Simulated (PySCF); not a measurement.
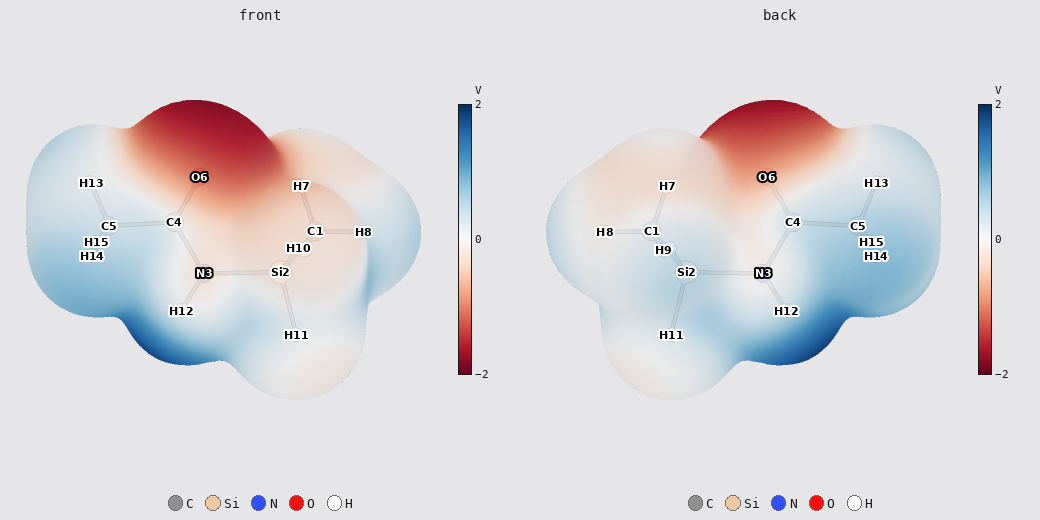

*C$_{3}$H$_{9}$NOSi (SMILES C[SiH2]NC(C)=O). The electrostatic potential painted on the density surface at 0.001 e/bohr³, seen from the front and from behind; red is negative and blue positive.*

Geometry: PBE0-D3(BJ)/def2-SVP.

Method: PySCF 2.14.0, PBE0/pcSseg-1, SCF density, gas phase, non-relativistic.

```xyz
15

C    -2.3215    0.4694    0.6320
Si   -1.3259   -0.4628   -0.6418
N     0.3561   -0.7230   -0.1277
C     1.1601    0.3637    0.0800
C     2.5857    0.0844    0.4916
O     0.7216    1.4908   -0.0606
H    -1.8712    1.4609    0.7842
H    -3.3596    0.6002    0.2885
H    -2.3377   -0.0652    1.5937
H    -1.3484    0.2271   -1.9631
H    -1.8403   -1.8571   -0.8178
H     0.7541   -1.6464   -0.0055
H     3.1354    1.0309    0.5406
H     3.0772   -0.5919   -0.2245
H     2.6091   -0.3998    1.4804
```

**Where is the surface potential most negative and most positive?**

The most negative region (about −1.8 V) lies over O6, the most positive (about +1.8 V) over H12. O6 is a likely acceptor of a hydrogen bond.

**How polar is the molecule by this calculation?**

Its dipole moment is 3.20 D.

The PBE0/pcSseg-1 NMR shielding run behind this (15 atoms in its input) took 39 s of wall time on one thread of Arm Neoverse N1, with a peak memory of 0.91 GiB. The host was shared, so the time is rough.
